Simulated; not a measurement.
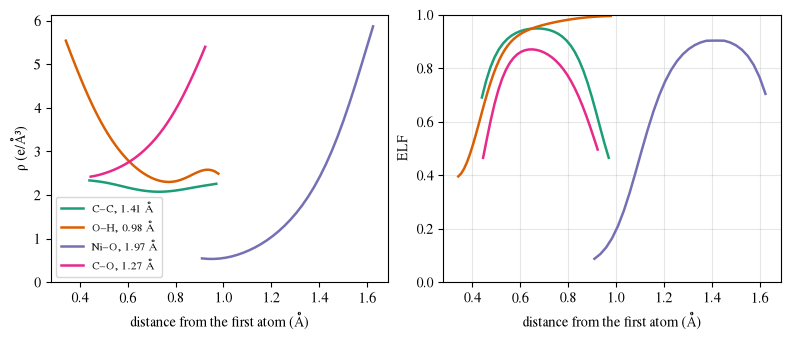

C10H18NiO6 (triplet). Total electron density and electron localisation function along straight lines between neighbouring atoms. The curves leave out the atomic cores.

Geometry: PBE-D4/def2-SVP.

The calculation used an electronic-structure code, UKS PBE0-D4/def2-TZVP.

```xyz
35

Ni    0.8389    0.0283    0.6919
O     0.9384   -0.4402    2.9053
H     0.9077   -1.3642    2.5483
H    -0.0090   -0.2201    3.0145
O     2.9542    0.4682    1.0444
H     2.8601    0.3375    2.0115
H     2.7134    1.4191    0.9415
O    -1.1426   -0.0525    0.9635
C    -1.9044    0.9408    0.6943
C    -3.3827    0.6146    0.6173
C    -1.4855    2.2773    0.4772
C    -0.1564    2.7537    0.5817
C     0.1233    4.2275    0.3797
O     0.8623    2.0277    0.8520
H    -4.0188    1.5057    0.4623
H    -3.5507   -0.1019   -0.2139
H    -3.6952    0.0953    1.5465
H    -2.2648    3.0156    0.2441
H    -0.7934    4.8257    0.2240
H     0.7898    4.3516   -0.4995
H     0.6757    4.6244    1.2561
O     0.9835   -1.9567    0.8007
C     0.7633   -2.7280   -0.2012
C     0.7242   -4.2079    0.1145
C     0.5746   -2.2952   -1.5311
C     0.6100   -0.9494   -1.9914
C     0.4571   -0.6875   -3.4777
O     0.7745    0.0915   -1.2747
H     0.5316   -4.8341   -0.7759
H     1.6885   -4.5133    0.5712
H    -0.0628   -4.4021    0.8726
H     0.4070   -3.0739   -2.2875
H     0.1874   -1.5931   -4.0522
H     1.4113   -0.2821   -3.8764
H    -0.3105    0.0976   -3.6337
```

**Compare the contacts.**

C–C (1.41 Å): the density is about 2.1 e/Å³ at the midpoint; the ELF peaks at about 0.95 between the atoms (localised, covalent bonding).
O–H (0.98 Å): ρ is about 3.7 e/Å³ halfway; the ELF climbs to about 1 towards the hydrogen, as it does in any bond to H: an ordinary covalent bond to hydrogen.
Ni–O (1.97 Å): ρ is about 0.54 e/Å³ halfway; the ELF peaks at about 0.90 in the valence shell of O, 0.6 Å from its nucleus, and is about 0.15 at the midpoint.
C–O (1.27 Å): ρ is about 2.9 e/Å³ halfway; the ELF peaks at about 0.85 between the atoms (a short, strongly polar bond).

Cost: the PBE0-D4/def2-TZVP single point behind this (35 atoms in its input) needed 11 s of wall time on one NVIDIA H100 GPU, with 2 threads of AMD EPYC 7R13. Command: `dft run in.yaml --threads 2 --pin off --events-out ev --progress --plain --max-ram 22528MiB --backend cuda --devices 0, --max-vram 18GiB`. The host and GPU were shared, and the program was a development build.
